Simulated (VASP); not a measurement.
# Janus MoSSe monolayer and its bilayer, part 2 of 5

Aim: relax Janus MoSSe monolayer, place its levels against the vacuum, then find how two sheets stack and bind.

VASP 6.6.1, plane waves and PAW; the level of theory is named at each step.

So far. Step 2 (Relaxing the monolayer): The run ended after 10 ionic steps, 0.118 eV below its first step, once forces and stress met EDIFFG = -0.015. Step 3 (A second relaxation): The start already met the threshold, so nothing moved.

**4. Potential and states of the slab**

Level of this step: PBE with D3(BJ), no spin polarisation; plane waves and PAW (Mo, S, Se) (VASP).

A static run writes the electrostatic potential without exchange and correlation (LVHAR), which is flat in the vacuum and gives the level to count from. The dipole correction cancels the field that unlike faces would set up across the vacuum.

The input, INCAR:

```
SYSTEM = MoSeS
PREC = Normal
ENCUT = 350
EDIFF = 1E-06
NELM = 120
ISMEAR = 0
SIGMA = 0.03
LREAL = .FALSE.
ALGO = Fast
GGA = PE
IVDW = 12
NBANDS = 15
LASPH = .TRUE.
LORBIT = 11
LWAVE = .FALSE.
LCHARG = .TRUE.
IDIPOL = 3
LDIPOL = .TRUE.
DIPOL = 0.5 0.5 0.5
LVHAR = .TRUE.
LVACPOTAV = .TRUE.
NEDOS = 1500
LELF = .TRUE.
```

The input, POSCAR:

```
MoSeS
1.0
    3.2137633505      0.0000000000      0.0000000000
   -1.6068816753      2.7832007033      0.0000000000
    0.0000000000      0.0000000000     22.0000000000
Mo S Se
1 1 1
Direct
    0.3333333333      0.6666666667      0.4973448725
    0.6666666667      0.3333333333      0.4275546304
    0.6666666667      0.3333333333      0.5751004972
```

The input, KPOINTS:

```
Automatic mesh
0
Gamma
12 12 1
0 0 0
```

The input, KPOINTS_OPT:

```
Line mode
14
Line-mode
Reciprocal
  0.00000000   0.00000000   0.00000000 GAMMA
  0.50000000   0.00000000   0.00000000 M

  0.50000000   0.00000000   0.00000000 M
  0.33333333   0.33333333   0.00000000 K

  0.33333333   0.33333333   0.00000000 K
  0.00000000   0.00000000   0.00000000 GAMMA
```

Potentials, in the order of the species: Mo, S and Se (PBE family, release 64).

Run with:

```sh
$ mpirun -np 4 vasp_std
```

Log:

```text
[banner, memory and clock lines left out]
running    4 mpi-ranks, on    1 nodes
 distrk:  each k-point on    4 cores,    1 groups
 distr:  one band on    1 cores,    4 groups

 POSCAR found type information on POSCAR MoS Se
 POSCAR found :  3 types and       3 ions
 LDA part: xc-table for (Slater+PW92), standard interpolation
|                                                                             |
|           W    W    AA    RRRRR   N    N  II  N    N   GGGG   !!!           |
|           W    W   A  A   R    R  NN   N  II  NN   N  G    G  !!!           |
|           W    W  A    A  R    R  N N  N  II  N N  N  G       !!!           |
|           W WW W  AAAAAA  RRRRR   N  N N  II  N  N N  G  GGG   !            |
|           WW  WW  A    A  R   R   N   NN  II  N   NN  G    G                |
|           W    W  A    A  R    R  N    N  II  N    N   GGGG   !!!           |
|                                                                             |
|     The number of bands has been changed from the values supplied in        |
|     The orbitals not found in the WAVECAR file will be initialized with     |
|     random numbers, which is usually adequate. For correlated               |
|     calculations, however, you should redo the groundstate calculation.     |
|     I found NBANDS = 15. Now, NBANDS = 16.                                  |
|                                                                             |

 POSCAR, INCAR and KPOINTS ok, starting setup
 FFT: planning ... GRIDC
 FFT: planning ... GRID_SOFT
 FFT: planning ... GRID
 WAVECAR not read
 entering main loop
       N       E                     dE             d eps       ncg     rms          rms(c)
DAV:   1     0.106052125601E+03    0.10605E+03   -0.50274E+03   608   0.607E+02
DAV:   2    -0.119388262614E+02   -0.11799E+03   -0.10992E+03   960   0.149E+02
DAV:   3    -0.219945743162E+02   -0.10056E+02   -0.99486E+01   808   0.532E+01
DAV:   4    -0.221606991800E+02   -0.16612E+00   -0.16594E+00   776   0.813E+00
DAV:   5    -0.221647805261E+02   -0.40813E-02   -0.40811E-02   848   0.120E+00    0.222E+01
RMM:   6    -0.212017852633E+02    0.96300E+00   -0.33131E+00   696   0.916E+00    0.748E+00
RMM:   7    -0.210072044493E+02    0.19458E+00   -0.93292E-01   682   0.535E+00    0.639E+00
RMM:   8    -0.208572220942E+02    0.14998E+00   -0.52446E-01   704   0.401E+00    0.111E+00
RMM:   9    -0.208487559300E+02    0.84662E-02   -0.59681E-02   760   0.176E+00    0.331E-01
RMM:  10    -0.208463599927E+02    0.23959E-02   -0.95685E-03   725   0.599E-01    0.182E-01
RMM:  11    -0.208457458868E+02    0.61411E-03   -0.21524E-03   765   0.283E-01    0.906E-02
RMM:  12    -0.208457891202E+02   -0.43233E-04   -0.55168E-04   788   0.134E-01    0.392E-02
RMM:  13    -0.208459250099E+02   -0.13589E-03   -0.36875E-04   740   0.965E-02    0.475E-02
RMM:  14    -0.208459785920E+02   -0.53582E-04   -0.64038E-05   781   0.470E-02    0.196E-02
RMM:  15    -0.208462770542E+02   -0.29846E-03   -0.14160E-04   765   0.526E-02    0.187E-02
RMM:  16    -0.208463641873E+02   -0.87133E-04   -0.23511E-05   767   0.275E-02    0.147E-02
RMM:  17    -0.208464334195E+02   -0.69232E-04   -0.75551E-06   723   0.139E-02    0.576E-03
RMM:  18    -0.208464676255E+02   -0.34206E-04   -0.34103E-06   625   0.874E-03    0.293E-03
RMM:  19    -0.208464871660E+02   -0.19541E-04   -0.16729E-06   584   0.605E-03    0.232E-03
RMM:  20    -0.208464912014E+02   -0.40354E-05   -0.41991E-07   543   0.329E-03    0.157E-03
RMM:  21    -0.208464929383E+02   -0.17369E-05   -0.23888E-07   473   0.235E-03    0.527E-04
RMM:  22    -0.208464932132E+02   -0.27491E-06   -0.28734E-08   306   0.120E-03
|                                                                             |
|           W    W    AA    RRRRR   N    N  II  N    N   GGGG   !!!           |
|           W    W   A  A   R    R  NN   N  II  NN   N  G    G  !!!           |
|           W    W  A    A  R    R  N N  N  II  N N  N  G       !!!           |
|           W WW W  AAAAAA  RRRRR   N  N N  II  N  N N  G  GGG   !            |
|           WW  WW  A    A  R   R   N   NN  II  N   NN  G    G                |
|           W    W  A    A  R    R  N    N  II  N    N   GGGG   !!!           |
|                                                                             |
|     Did not find any points to average over, which means that no vacuum     |
|     field-free region was found. Please increase the size of  your cell     |
|     in the dimension of the dipole correction to obtain accurate            |
|     workfunction values.                                                    |
|                                                                             |

   1 F= -.21849487E+02 E0= -.21849487E+02  d E =-.131406E-11
 Start KPOINTS_OPT (optional k-point list driver)
k-point batch [1-19\42]
       N       E                     dE             ncg
DAV:   1    -0.274469105211E+03   -0.64219E+04      616
DAV:   2    -0.238441793980E+04   -0.21099E+04      960
DAV:   3    -0.256506556075E+04   -0.18065E+03      824
DAV:   4    -0.256793020364E+04   -0.28646E+01      728
DAV:   5    -0.256799511304E+04   -0.64909E-01      800
DAV:   6    -0.256799780785E+04   -0.26948E-02      784
DAV:   7    -0.256799790775E+04   -0.99903E-04      832
DAV:   8    -0.256799791191E+04   -0.41547E-05      728
DAV:   9    -0.256799791220E+04   -0.29532E-06      544
[...]
k-point batch [39-42\42]
       N       E                     dE             ncg
DAV:   1     0.691183937876E+04   -0.18964E+03      128
DAV:   2     0.652720459980E+04   -0.38463E+03      200
DAV:   3     0.649088912312E+04   -0.36315E+02      176
DAV:   4     0.648999567040E+04   -0.89345E+00      160
DAV:   5     0.648997465228E+04   -0.21018E-01      144
DAV:   6     0.648997357122E+04   -0.10811E-02      176
DAV:   7     0.648997354039E+04   -0.30834E-04      160
DAV:   8     0.648997353795E+04   -0.24403E-05      152
DAV:   9     0.648997353793E+04   -0.17773E-07       72
```

Elapsed: 8 s, on 4 MPI ranks of AMD EPYC 9R45, shared host; peak memory 0.55 GiB.

From OUTCAR (step 4):

```text
The static configuration has the point symmetry C_3v.

 Found     19 irreducible k-points:

   k-points           NKPTS =     19   k-points in BZ     NKDIM =     19   number of bands    NBANDS=     16

   NELECT =      18.0000    total number of electrons

 dipolmoment           0.000000      0.000000     -0.037111 electrons x Angstroem

 E-fermi :  -2.4556

 k-point     1 :       0.0000    0.0000    0.0000
  band No.  band energies     occupation
    ...
      5      -4.9999      2.00000
      6      -4.5819      2.00000
      7      -3.7214      2.00000
      8      -3.7214      2.00000
      9      -2.7056      2.00000
     10       0.3231      0.00000
     11       0.3231      0.00000
     12       0.6534      0.00000
     13       0.6534      0.00000
     14       2.1371      0.00000
    ...

 k-point     2 :       0.0833    0.0000    0.0000
  band No.  band energies     occupation
    ...
      5      -4.9178      2.00000
      6      -4.7656      2.00000
      7      -3.8602      2.00000
      8      -3.6638      2.00000
      9      -2.7289      2.00000
     10       0.1341      0.00000
     11       0.2363      0.00000
     12       0.3902      0.00000
     13       0.6039      0.00000
     14       2.3132      0.00000
    ...

 Edisp (eV)   -1.00299

  Total      -0.01051    -0.01051    -0.06692     0.00000    -0.00000    -0.00000
  in kB      -0.08560    -0.08560    -0.54486     0.00000    -0.00000    -0.00000
  external pressure =       -0.24 kB  Pullay stress =        0.00 kB

 POSITION                                       TOTAL-FORCE (eV/Angst)
 -----------------------------------------------------------------------------------
     -0.00000      1.85547     10.94159        -0.000000      0.000000      0.000768
      1.60688      0.92773      9.40620         0.000000      0.000000     -0.000252
      1.60688      0.92773     12.65221        -0.000000      0.000000     -0.000516
 -----------------------------------------------------------------------------------
    total drift:                                0.000002      0.000003     -0.000309

  FREE ENERGIE OF THE ION-ELECTRON SYSTEM (eV)
  ---------------------------------------------------
  free  energy   TOTEN  =       -21.8494870958 eV

  energy  without entropy=      -21.8494870958  energy(sigma->0) =      -21.84948710

 vacuum level on the upper side and lower side of the slab         2.643         3.393

[... 8 parts as in an earlier step ...]

[... 5 further parts left out ...]
```

Numbers from this step:

```
electronic cycles                                 : 22
Fermi energy                                      : -2.456 eV
least gap on mesh and path                        : 1.675 eV
least direct gap on mesh and path                 : 1.675 eV
vacuum levels                                     : 2.643, 3.393 eV
ionisation potentials of the upper and lower face : 5.229, 5.979 eV
electron affinities of the upper and lower face   : 3.554, 4.304 eV
```

The electronic bands at the labelled points (eV, zero at the valence-band top; v1 is the highest filled band, c1 the lowest empty one):

```csv
point,v4,v3,v2,v1,c1,c2,c3,c4
Γ,-2.00,-1.13,-1.13,-0.12,2.91,2.91,3.24,3.24
M,-2.96,-1.95,-0.66,-0.65,2.15,2.55,3.77,4.22
K,-3.48,-2.97,-2.17,0.00,1.68,2.77,3.36,4.75
Γ,-2.00,-1.13,-1.13,-0.12,2.91,2.91,3.24,3.24
```

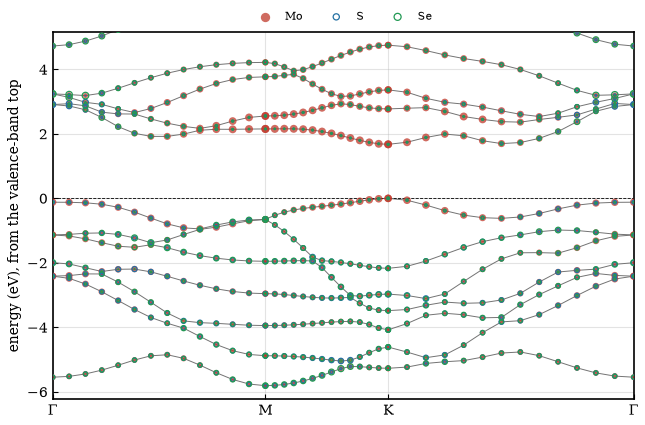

Electronic bands along the path; dots are coloured as in the legend, and their area grows with the weight.

Zero at the Fermi level. The planar average of the electrostatic potential by height:

```
height (Å)  planar average of the electrostatic potential (eV)
         0                                                5.47
         2                                                5.85
         4                                                5.85
         6                                                5.85
         8                                                5.25
        10                                               -6.72
        12                                               -6.52
        14                                                4.08
        16                                                5.10
        18                                                5.10
        20                                                5.10
```

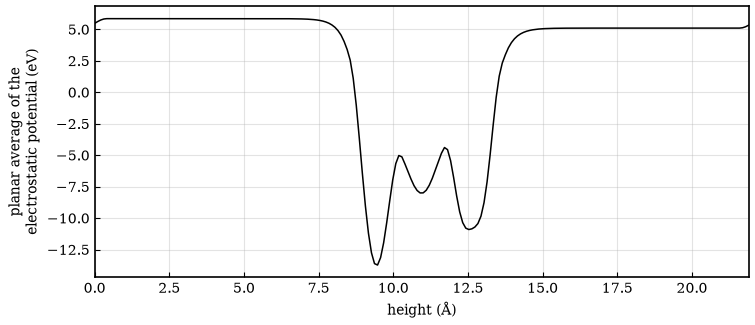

Planar average of the electrostatic potential, plotted against height.

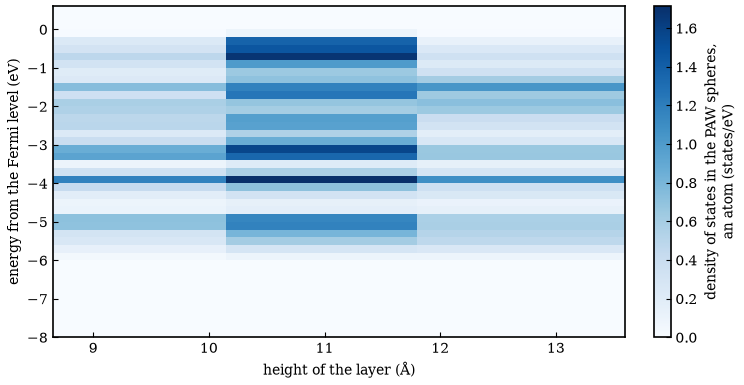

Density of states in the PAW spheres, an atom over height of the layer and energy from the Fermi level.

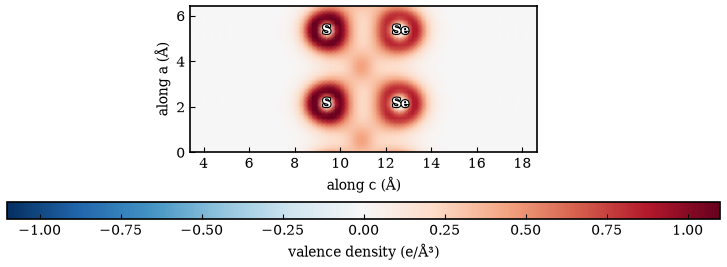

Valence density in the ca plane at fractional y = 0.333, with atoms of S and Se within 0.2 Å of it. It is the smooth field of the valence electrons, not physical close to the nuclei. The far vacuum is left out of the map.

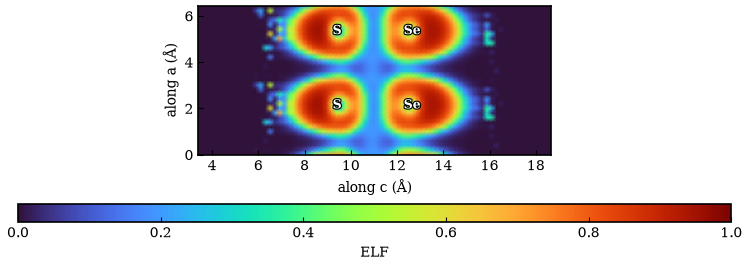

ELF in the ca plane at fractional y = 0.333, with atoms of S and Se within 0.2 Å of it. It is the smooth field of the valence electrons, not physical close to the nuclei. The far vacuum is left out of the map.

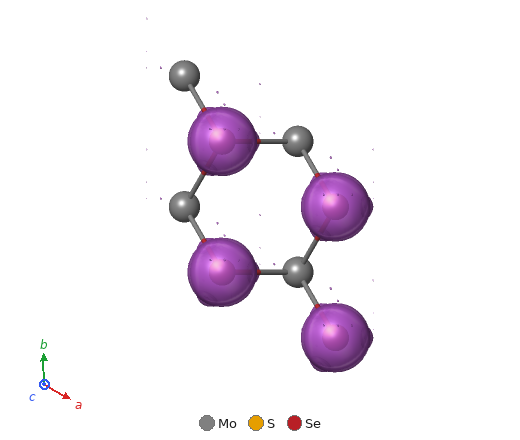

Surface of ELF = 0.85. 2×2×1 cells are drawn. S lies hidden behind other atoms in this view.

The map of layer states is cut here 0.5 eV above the Fermi level, so it leaves out the states above that.

The vacuum level lies 5.23 eV above the highest filled level at the upper face; the two faces differ by 0.75 eV, the step that the slab's dipole of -0.037 e·Å makes.

VASP counts the dipole in electrons times Å, so a positive number points the physical dipole along −c.

The program found no field-free point at its default tolerance, but its printed level agrees with the flat part of the planar average.

**5. The slab in a field, field -0.1**

A field across the slab, with the atoms held, gives the electronic response: the dipole changes linearly with the field, and the energy has a linear term from the slab's own dipole and a quadratic one from its polarisability.

INCAR: that of step 4 with these lines changed.

```diff
@@ -15,3 +15,4 @@
 LWAVE = .FALSE.
-LCHARG = .TRUE.
+LCHARG = .FALSE.
+KPAR = 4
 IDIPOL = 3
@@ -19,5 +20,2 @@
 DIPOL = 0.5 0.5 0.5
-LVHAR = .TRUE.
-LVACPOTAV = .TRUE.
-NEDOS = 1500
-LELF = .TRUE.
+EFIELD = -0.1
```

POSCAR is that of step 4.

KPOINTS is that of step 4.

Run with:

```sh
$ mpirun -np 4 vasp_std
```

Log:

```text
[... set-up lines as in an earlier step ...]
 entering main loop
       N       E                     dE             d eps       ncg     rms          rms(c)
DAV:   1     0.112697365503E+03    0.11270E+03   -0.50843E+03   570   0.649E+02
DAV:   2    -0.111993111119E+02   -0.12390E+03   -0.11718E+03   942   0.155E+02
DAV:   3    -0.220126856422E+02   -0.10813E+02   -0.10701E+02   808   0.572E+01
DAV:   4    -0.222010272579E+02   -0.18834E+00   -0.18809E+00   696   0.921E+00
DAV:   5    -0.222060055148E+02   -0.49783E-02   -0.49759E-02   801   0.140E+00    0.222E+01
RMM:   6    -0.211893051324E+02    0.10167E+01   -0.34569E+00   635   0.986E+00    0.742E+00
RMM:   7    -0.209928332262E+02    0.19647E+00   -0.96232E-01   622   0.577E+00    0.627E+00
RMM:   8    -0.208632572624E+02    0.12958E+00   -0.54907E-01   645   0.434E+00    0.120E+00
RMM:   9    -0.208538392491E+02    0.94180E-02   -0.67265E-02   686   0.194E+00    0.342E-01
RMM:  10    -0.208513076368E+02    0.25316E-02   -0.10904E-02   669   0.663E-01    0.179E-01
RMM:  11    -0.208507132626E+02    0.59437E-03   -0.27415E-03   700   0.320E-01    0.916E-02
RMM:  12    -0.208507992813E+02   -0.86019E-04   -0.64134E-04   733   0.147E-01    0.408E-02
RMM:  13    -0.208509559236E+02   -0.15664E-03   -0.38408E-04   685   0.105E-01    0.477E-02
RMM:  14    -0.208510072722E+02   -0.51349E-04   -0.67130E-05   701   0.509E-02    0.197E-02
RMM:  15    -0.208513031923E+02   -0.29592E-03   -0.15334E-04   718   0.570E-02    0.168E-02
RMM:  16    -0.208513986274E+02   -0.95435E-04   -0.28398E-05   702   0.299E-02    0.140E-02
RMM:  17    -0.208514597379E+02   -0.61111E-04   -0.76004E-06   660   0.148E-02    0.574E-03
RMM:  18    -0.208514990067E+02   -0.39269E-04   -0.41361E-06   608   0.101E-02    0.334E-03
RMM:  19    -0.208515159782E+02   -0.16972E-04   -0.15333E-06   485   0.639E-03    0.193E-03
RMM:  20    -0.208515234880E+02   -0.75098E-05   -0.54514E-07   497   0.374E-03    0.167E-03
RMM:  21    -0.208515251990E+02   -0.17110E-05   -0.18188E-07   394   0.226E-03    0.498E-04
RMM:  22    -0.208515257622E+02   -0.56316E-06   -0.40811E-08   251   0.123E-03
   1 F= -.21854520E+02 E0= -.21854520E+02  d E =-.240741E-13
```

It took 5.2 s on 4 MPI ranks; peak memory 0.68 GiB; 19 s of CPU time.

From OUTCAR (step 5):

```text
   NELECT =      18.0000    total number of electrons

 dipolmoment           0.000000      0.000000     -0.063583 electrons x Angstroem

 E-fermi :  -2.4344

 k-point     1 :       0.0000    0.0000    0.0000
  band No.  band energies     occupation
    ...
      5      -4.9944      2.00000
      6      -4.5675      2.00000
      7      -3.7132      2.00000
      8      -3.7132      2.00000
      9      -2.7060      2.00000
     10       0.3261      0.00000
     11       0.3261      0.00000
     12       0.6653      0.00000
     13       0.6653      0.00000
     14       2.3437      0.00000
    ...

 Edisp (eV)   -1.00299

  Total      -0.00806    -0.00806    -0.06853     0.00000    -0.00000    -0.00000
  in kB      -0.06562    -0.06562    -0.55798     0.00000    -0.00000    -0.00000
  external pressure =       -0.23 kB  Pullay stress =        0.00 kB

 POSITION                                       TOTAL-FORCE (eV/Angst)
 -----------------------------------------------------------------------------------
     -0.00000      1.85547     10.94159         0.000000      0.000000     -0.007361
      1.60688      0.92773      9.40620        -0.000000     -0.000000      0.003354
      1.60688      0.92773     12.65221         0.000000     -0.000000      0.004007
 -----------------------------------------------------------------------------------
    total drift:                                0.000002      0.000003     -0.000037

  FREE ENERGIE OF THE ION-ELECTRON SYSTEM (eV)
  ---------------------------------------------------
  free  energy   TOTEN  =       -21.8545196447 eV

  energy  without entropy=      -21.8545196447  energy(sigma->0) =      -21.85451964

 vacuum level on the upper side and lower side of the slab         3.253         2.435

[... 8 parts as in an earlier step ...]

[... 9 further parts left out ...]
```

Numbers from this step:

| Quantity | Value |
| --- | --- |
| Fermi energy | -2.434 eV |
| dipole moment | 0, 0, -0.06358 e·Å |

Energy at zero smearing: -21.85452 eV.

**6. The slab in a field, field 0.1**

INCAR: that of step 5 with these lines changed.

```diff
@@ -20,2 +20,2 @@
 DIPOL = 0.5 0.5 0.5
-EFIELD = -0.1
+EFIELD = 0.1
```

POSCAR is that of step 5.

KPOINTS is that of step 5.

Run with:

```sh
$ mpirun -np 4 vasp_std
```

Log:

```text
[... set-up lines as in an earlier step ...]
 entering main loop
       N       E                     dE             d eps       ncg     rms          rms(c)
DAV:   1     0.112367800440E+03    0.11237E+03   -0.50862E+03   570   0.649E+02
DAV:   2    -0.110537155589E+02   -0.12342E+03   -0.11626E+03   924   0.156E+02
DAV:   3    -0.219439708859E+02   -0.10890E+02   -0.10764E+02   794   0.574E+01
DAV:   4    -0.221394972432E+02   -0.19553E+00   -0.19521E+00   675   0.938E+00
[...]
RMM:  20    -0.208441098093E+02   -0.52605E-05   -0.53890E-07   481   0.457E-03    0.192E-03
RMM:  21    -0.208441109762E+02   -0.11669E-05   -0.19350E-07   397   0.231E-03    0.643E-04
RMM:  22    -0.208441113635E+02   -0.38733E-06   -0.36601E-08   250   0.124E-03
   1 F= -.21847105E+02 E0= -.21847105E+02  d E =-.387669E-17
```

Wall time 5.2 s (4 MPI ranks); peak memory 0.68 GiB.

OUTCAR, selected parts (step 6):

```text
 Edisp (eV)   -1.00299

  Total      -0.01170    -0.01170    -0.06840     0.00000    -0.00000     0.00000
  in kB      -0.09526    -0.09526    -0.55689     0.00000    -0.00000     0.00000
  external pressure =       -0.25 kB  Pullay stress =        0.00 kB

 POSITION                                       TOTAL-FORCE (eV/Angst)
 -----------------------------------------------------------------------------------
     -0.00000      1.85547     10.94159         0.000000     -0.000000      0.008595
      1.60688      0.92773      9.40620         0.000000     -0.000000     -0.003370
      1.60688      0.92773     12.65221        -0.000000      0.000000     -0.005225
 -----------------------------------------------------------------------------------
    total drift:                                0.000002      0.000003     -0.000034

  FREE ENERGIE OF THE ION-ELECTRON SYSTEM (eV)
  ---------------------------------------------------
  free  energy   TOTEN  =       -21.8471052460 eV

  energy  without entropy=      -21.8471052460  energy(sigma->0) =      -21.84710525

[... 2 parts as in an earlier step ...]

[... 1 further part left out ...]
[key lines of the parts left out:]
E-fermi :  -2.4264
```

This step gave:

| Item | Value |
| --- | --- |
| Fermi energy | -2.426 eV |
| dipole moment | 0, 0, -0.01063 e·Å |
| gap on the k-mesh | 1.676 eV |
| least direct gap on the k-mesh | 1.676 eV |

Energy at zero smearing: -21.84711 eV.

(Part 2 of 5 ends here.)

[Lines on the potential files, build, host, timing and source positions are cut from VASP's logs without a mark.]

[Logs are printed without paths, hosts, clocks, repeated set-up lines and the standing remarks that a program may print on its own settings, such as how far it seeks lower states.]

[Hosts, paths, dates, database ids (printed as entryN), source tags and the programs' standing remarks are cut or masked in the printed files.]

[Runs that stopped without an error message from VASP are left out.]

[In band tables of VASP the shares of atoms and orbitals are scaled to a sum of 1 inside the atoms' spheres.]
